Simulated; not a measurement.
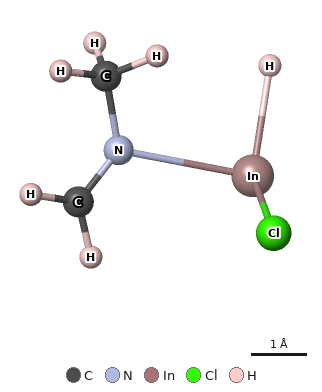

Starting structure of C₂H₆ClInN (multiplicity 2). A ball-and-stick model, seen at a tilt.

The start comes from GFN2-xTB.

Computed with UKS PBE0-D4/def2-TZVP.

The input:
```yaml
crystal:
  periodic: [false, false, false]
  atoms:
    - {symbol: C, position_ang: [0.031470, 1.307640, 0.924420]}
    - {symbol: N, position_ang: [-0.033940, 0.127060, 0.510830]}
    - {symbol: C, position_ang: [-1.227210, -0.394840, -0.070450]}
    - {symbol: In, position_ang: [2.113250, -1.115250, -0.216350]}
    - {symbol: Cl, position_ang: [2.568660, 0.693250, -1.763150]}
    - {symbol: H, position_ang: [-0.805730, 2.007450, 0.888420]}
    - {symbol: H, position_ang: [0.966140, 1.659130, 1.341390]}
    - {symbol: H, position_ang: [-1.568040, -1.231170, 0.542750]}
    - {symbol: H, position_ang: [-2.024440, 0.350650, -0.164550]}
    - {symbol: H, position_ang: [-0.964180, -0.797190, -1.051500]}
    - {symbol: H, position_ang: [0.944020, -2.606740, -0.941810]}
basis:
  gaussian: {orbitals: def2-TZVP}
magnetization: {spin_polarized: true, initial_magnetization: 1}
hamiltonian: {xc: pbe0, dispersion: d4}
relax: {f_tol: 0.005, max_steps: 150}
```

Launched with:
```bash
dft run in.yaml --threads 2 --pin off --events-out ev --progress --plain --max-ram 32768MiB --backend cuda --devices 0, --max-vram 18GiB
```

Question: Predict the outcome.

Answer: The largest move after the best rigid fit is that of Cl5, 1.56 Å. By element the largest moves are Cl 1.56 Å, H 1.16 Å, C 0.51 Å, In 0.38 Å, N 0.33 Å. Some distances before and after: In4–H11 2.029 → 1.764 Å, N2–In4 2.585 → 2.385 Å, N2–C3 1.426 → 1.445 Å, In4–Cl5 2.423 → 2.411 Å. Among the angles between lasting bonds that change: N2–In4–H11 88.6° → 96.7°, C3–N2–In4 113.9° → 118.1°, N2–In4–Cl5 88.7° → 91.7°. Among other motions, groups turn about N2–In4 by about 60°. After 22 accepted moves (25 points after the start) the energy has fallen by 8.96 kcal/mol. Largest force component: 1 eV/Å at the start, 0.0047 eV/Å at the end. The line search rejected the trial steps at points 4, 7, 17 of the run, counted from 0.

Final geometry:

```xyz
11

C     0.0657    1.3308    0.4196
N    -0.0774    0.0993    0.1878
C    -1.3932   -0.4966    0.2046
In    1.7916   -1.3148   -0.2558
Cl    3.2828    0.5760   -0.3823
H    -0.7902    1.9743    0.6408
H     1.0674    1.7557    0.3920
H    -1.4192   -1.2872    0.9580
H    -2.1775    0.2355    0.4195
H    -1.5832   -0.9621   -0.7651
H     1.2333   -1.9110   -1.8190
```

The end point in the same view:

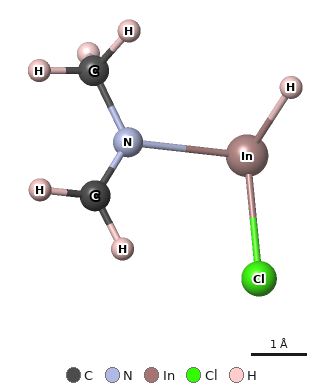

Time and hardware: a run of the PBE0-D4/def2-TZVP relaxation behind this (11 atoms in its input) took 3.3 min of wall time on one NVIDIA H100 GPU, with 2 threads of AMD EPYC 7R13. The host and GPU were shared, so the time is rough. The program was a development build.
